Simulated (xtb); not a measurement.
**C2H4FOSb (SMILES C=C[O][SbH][F]) at GFN2-xTB**

Aim: the adiabatic electron affinity of C2H4FOSb at GFN2-xTB, from 2 runs. 

The results are computed with xtb 6.7.1.

5 further runs of the same task are left out: 5 set aside as unsound or not needed.

### Step 1. The system as given

The species is C2H4FOSb (9 atoms), meant as a singlet with charge 0. As SMILES, `C=C[O][SbH][F]`. The shape comes from a force field and isn't a relaxed structure. This is one conformer, not always the lowest. The run starts from this shape.

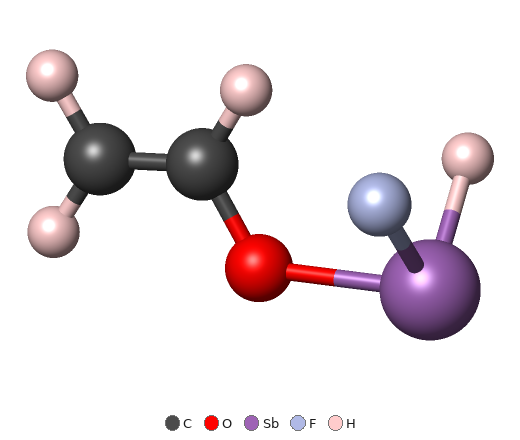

Viewed from a chosen angle; carbon dark grey, oxygen red, antimony purple, fluorine light blue, hydrogen pink.

### Step 2. A structure relaxation at GFN2-xTB

Contents of detailed.inp:

```
$chrg 0
$spin 0
$end
```

Contents of mol.sdf:

```

     RDKit          3D

  9  8  0  0  0  0  0  0  0  0999 V2000
   -1.5874   -0.3073    0.8278 C   0  0  0  0  0  0  0  0  0  0  0  0
   -0.5202   -0.0938    0.1250 C   0  0  0  0  0  0  0  0  0  0  0  0
    0.6805   -0.1092    0.7616 O   0  0  0  0  0  0  0  0  0  0  0  0
    2.5354    0.1672   -0.2647 Sb  0  0  0  0  0  3  0  0  0  0  0  0
    1.7438    1.7642   -1.2087 F   0  0  0  0  0  0  0  0  0  0  0  0
   -1.6032   -0.4026    1.8853 H   0  0  0  0  0  0  0  0  0  0  0  0
   -2.5666   -0.2451    0.3159 H   0  0  0  0  0  0  0  0  0  0  0  0
   -0.5248    0.0812   -0.9514 H   0  0  0  0  0  0  0  0  0  0  0  0
    1.9310   -0.9008   -1.5079 H   0  0  0  0  0  0  0  0  0  0  0  0
  2  1  2  0
  3  2  1  0
  4  3  1  0
  5  4  1  0
  6  1  1  0
  7  1  1  0
  8  2  1  0
  9  4  1  0
M  END
$$$$
```

Started as:

```
$ xtb -o --input detailed.inp --gfn 2 --json -- mol.sdf > xtb.out 2> xtb.err
```

What it wrote:

```text
* xtb version 6.7.1
[...]
          :  # basis functions                  30          :
[...]
          :  # electrons                        30          :
[...]
          :  Hamiltonian                  GFN2-xTB          :
[...]
          :  net charge                          0          :
          :  unpaired electrons                  0          :
[...]
   *** convergence criteria satisfied after 12 iterations ***
[...]
   *** GEOMETRY OPTIMIZATION CONVERGED AFTER 8 ITERATIONS ***
[...]
   *** convergence criteria satisfied after 3 iterations ***
[...]
         ::                     SUMMARY                     ::
         :::::::::::::::::::::::::::::::::::::::::::::::::::::
         :: total energy             -17.362465325150 Eh    ::
         :: gradient norm              0.000545365332 Eh/a0 ::
         :: HOMO-LUMO gap              3.337032170403 eV    ::
         ::.................................................::
         :: SCC energy               -17.486470982826 Eh    ::
         :: -> isotropic ES            0.062807698505 Eh    ::
         :: -> anisotropic ES          0.000531324989 Eh    ::
         :: -> anisotropic XC          0.002781876822 Eh    ::
         :: -> dispersion             -0.005381800312 Eh    ::
         :: repulsion energy           0.124005657677 Eh    ::
         :: add. restraining           0.000000000000 Eh    ::
         :: total charge               0.000000000000 e     ::
         :::::::::::::::::::::::::::::::::::::::::::::::::::::
[...]
        15        2.0000           -0.3919742             -10.6662 (HOMO)
        16                         -0.2693406              -7.3291 (LUMO)
[...]
     #   Z          covCN         q      C6AA      α(0)
     1   6 C        2.835    -0.124    31.157     9.147
     2   6 C        2.924     0.115    25.472     8.277
     3   8 O        1.638    -0.343    19.778     6.003
     4  51 Sb       2.598     0.519   350.574    35.702
     5   9 F        0.713    -0.316    12.517     4.178
     6   1 H        0.926     0.059     2.210     2.325
     7   1 H        0.926     0.054     2.271     2.357
     8   1 H        0.925     0.044     2.395     2.420
     9   1 H        0.937    -0.008     3.193     2.794
[...]
     #   Z sym  total        # sym  WBO       # sym  WBO       # sym  WBO
 ---------------------------------------------------------------------------
     1   6 C    3.982 --     2 C    1.888     6 H    0.973     7 H    0.973
     2   6 C    3.928 --     1 C    1.888     3 O    1.057     8 H    0.952
     3   8 O    2.322 --     4 Sb   1.081     2 C    1.057
     4  51 Sb   3.172 --     3 O    1.081     5 F    1.065     9 H    0.934
     5   9 F    1.135 --     4 Sb   1.065
     6   1 H    0.997 --     1 C    0.973
     7   1 H    0.997 --     1 C    0.973
     8   1 H    0.998 --     2 C    0.952
     9   1 H    1.000 --     4 Sb   0.934
 ---------------------------------------------------------------------------
molecular dipole:
                 x           y           z       tot (Debye)
 q only:        0.639      -0.818       0.090
   full:        0.797      -0.972       0.195       3.234
molecular quadrupole (traceless):
[...]
          | TOTAL ENERGY              -17.362465325150 Eh   |
          | GRADIENT NORM               0.000545365332 Eh/α |
          | HOMO-LUMO GAP               3.337032170403 eV   |
           -------------------------------------------------
[...]
```

Standard error:

```text
normal termination of xtb
```

Wall time 0.054 s (1 thread of Intel Xeon 6975P-C (Granite Rapids), shared host).

The path in brief:

```csv
step,energy from the first frame kept (eV)
0,0.0000
1,-0.2319
2,-0.2282
3,-0.2675
4,-0.2684
5,-0.2700
6,-0.2703
7,-0.2703
```

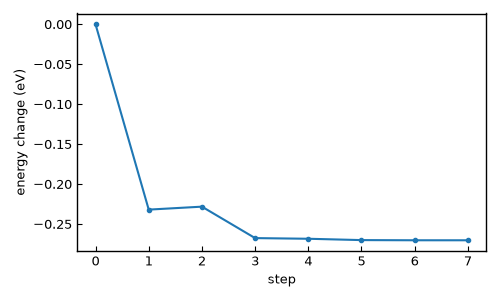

Energy along the run.

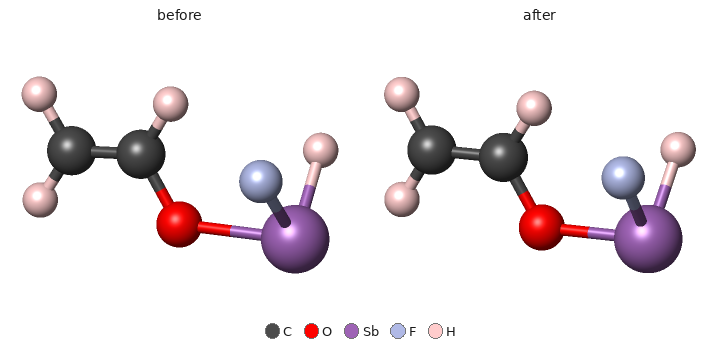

Before and after, at one scale.

After the run. Bond lengths: C1–C2 1.321 Å, C2–O3 1.357 Å, O3–Sb4 1.958 Å, Sb4–F5 2.014 Å, C1–H6 1.075 Å, C1–H7 1.073 Å, C2–H8 1.084 Å, Sb4–H9 1.709 Å. Angles: C1–C2–O3 121.3°, C2–O3–Sb4 121.7°, O3–Sb4–F5 93.7°, C1–C2–H8 122.1°, O3–C2–H8 116.7°, C2–C1–H6 121.2°, C2–C1–H7 120.8°, O3–Sb4–H9 93.1°, F5–Sb4–H9 84.1°, H6–C1–H7 118.0°.

### Step 3. The doublet anion: a geometry optimisation at GFN2-xTB

Contents of xcontrol:

```
$chrg -1
$spin 1
$end
```

Contents of start.xyz:

```xyz
9

C     -1.59879000    -0.26892000     0.80422000
C     -0.46873000    -0.09201000     0.14322000
O      0.73005000    -0.11098000     0.77942000
Sb     2.41329000     0.13275000    -0.18989000
F      1.71923000     1.68796000    -1.26480000
H     -1.60253000    -0.43116000     1.86732000
H     -2.54299000    -0.25016000     0.29391000
H     -0.44892000     0.08354000    -0.92633000
H      1.88790000    -0.79722000    -1.52417000
```

Started as:

```
$ xtb start.xyz --input xcontrol -o vtight --gfn 2 | tee start.out
```

What it wrote, shortened:

```text
* xtb version 6.7.1
[...]
          :  # basis functions                  30          :
[...]
          :  # electrons                        31          :
[...]
          :  Hamiltonian                  GFN2-xTB          :
[...]
          :  net charge                         -1          :
          :  unpaired electrons                  1          :
[...]
   *** convergence criteria satisfied after 14 iterations ***
[...]
   *** GEOMETRY OPTIMIZATION CONVERGED AFTER 51 ITERATIONS ***
[...]
   *** convergence criteria satisfied after 3 iterations ***
[...]
         ::                     SUMMARY                     ::
         :::::::::::::::::::::::::::::::::::::::::::::::::::::
         :: total energy             -17.569827053811 Eh    ::
         :: gradient norm              0.000035395820 Eh/a0 ::
         :: HOMO-LUMO gap              3.345922772689 eV    ::
         ::.................................................::
         :: SCC energy               -17.689876423443 Eh    ::
         :: -> isotropic ES            0.182385008675 Eh    ::
         :: -> anisotropic ES          0.006366795842 Eh    ::
         :: -> anisotropic XC          0.002210137069 Eh    ::
         :: -> dispersion             -0.005929526132 Eh    ::
         :: repulsion energy           0.120049369632 Eh    ::
         :: add. restraining           0.000000000000 Eh    ::
         :: total charge              -1.000000000000 e     ::
         :::::::::::::::::::::::::::::::::::::::::::::::::::::
[...]
        16        1.0000           -0.1337671              -3.6400 (HOMO)
        17                         -0.0108067              -0.2941 (LUMO)
[...]
molecular dipole:
                 x           y           z       tot (Debye)
 q only:       -2.653      -0.874       1.202
   full:       -3.242      -1.079       1.285       9.278
molecular quadrupole (traceless):
[...]
          | TOTAL ENERGY              -17.569827053811 Eh   |
          | GRADIENT NORM               0.000035395820 Eh/α |
          | HOMO-LUMO GAP               3.345922772689 eV   |
           -------------------------------------------------
[...]
```

Standard error:

```text
normal termination of xtb
```

It also wrote xtbopt.xyz:

```text
9
 energy: -17.569827053811 gnorm: 0.000035395820 xtb: 6.7.1
C           -1.79544799047202       -0.59516262478448        0.96124328173714
C           -0.67151476022546       -0.23652697152812        0.33036286702849
O            0.41847600367319        0.17098541965210        0.89193019843635
Sb           2.27189339107678        0.77681013250123       -0.28698221594061
F            3.77149759978586        1.24683544199602       -1.91288792279330
H           -1.87323914072455       -0.56718735587938        2.03587106231208
H           -2.66161235453530       -0.92437260755061        0.41163256202669
H           -0.66346220272953       -0.28954438574843       -0.77164150555829
H            1.29191945415151        0.37196295134229       -1.67662832724834
```

Run time: 0.19 s. Hardware: 1 thread of Intel Xeon 6975P-C (Granite Rapids), shared host.

The path in brief:

| step | energy from the first frame kept (eV) |
| --- | --- |
| 0 | 0.0000 |
| 3 | -0.9553 |
| 6 | -1.0265 |
| 9 | -1.1251 |
| 12 | -1.3228 |
| 15 | -1.4319 |
| 18 | -1.4743 |
| 21 | -1.4961 |
| 24 | -1.5061 |
| 27 | -1.5087 |
| 30 | -1.5090 |
| 33 | -1.5092 |
| 36 | -1.5093 |
| 39 | -1.5093 |
| 42 | -1.5093 |
| 45 | -1.5093 |
| 48 | -1.5094 |
| 50 | -1.5094 |

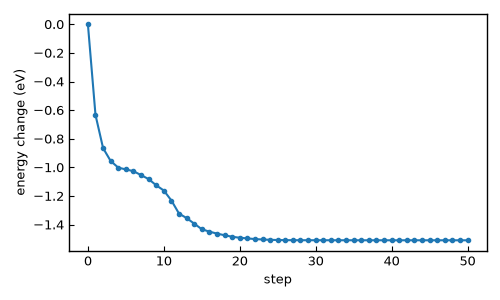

Energy along the run.

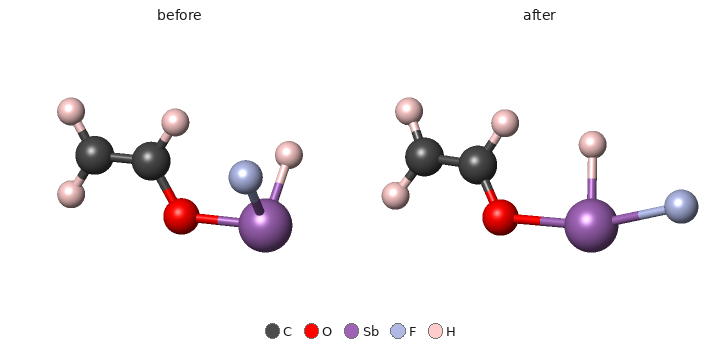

Before and after, at one scale.

After the run. Bond lengths: C1–C2 1.338 Å, C2–O3 1.292 Å, O3–Sb4 2.279 Å, Sb4–F5 2.261 Å, C1–H6 1.078 Å, C1–H7 1.077 Å, C2–H8 1.103 Å, Sb4–H9 1.748 Å. Angles: C1–C2–O3 126.0°, C2–O3–Sb4 123.0°, O3–Sb4–F5 165.2°, C1–C2–H8 117.7°, O3–C2–H8 116.3°, C2–C1–H6 121.6°, C2–C1–H7 121.1°, O3–Sb4–H9 83.9°, F5–Sb4–H9 81.3°, H6–C1–H7 117.3°.

### Step 4. What came out

Level: GFN2-xTB.

| quantity | value |
| --- | --- |
| run 1, GFN2-xTB: total energy at the end | -17.36247 Eh |
| run 1, GFN2-xTB: dipole moment | 3.23 D |
| run 1, GFN2-xTB: HOMO energy | -10.67 eV |
| run 1, GFN2-xTB: LUMO energy | -7.33 eV |
| run 1, GFN2-xTB: HOMO–LUMO gap | 3.34 eV |
| run 1, GFN2-xTB: dispersion energy | -14.13 kJ/mol |
| run 1, GFN2-xTB: mean polarisability (D4 model) | 73.2 bohr³ |
| doublet anion: total energy at the end | -17.56983 Eh |
| doublet anion: HOMO energy (partly filled) | -3.64 eV |
| doublet anion: LUMO energy | -0.29 eV |
| doublet anion: dispersion energy | -15.57 kJ/mol |
| doublet anion: mean polarisability (D4 model) | 80.1 bohr³ |
| adiabatic electron affinity (to the doublet anion, no zero-point term) | 5.643 eV |

**Reading.** xTB total energies overstate such differences by several eV unless an empirical shift is taken off; none is applied here. The adiabatic electron affinity (to the doublet anion, no zero-point term) is 5.64 eV (130 kcal/mol). The optimisation (run 1, GFN2-xTB) took 8 steps and changed the energy by -0.270 eV. The optimisation (doublet anion) took 51 steps and changed the energy by -1.509 eV.
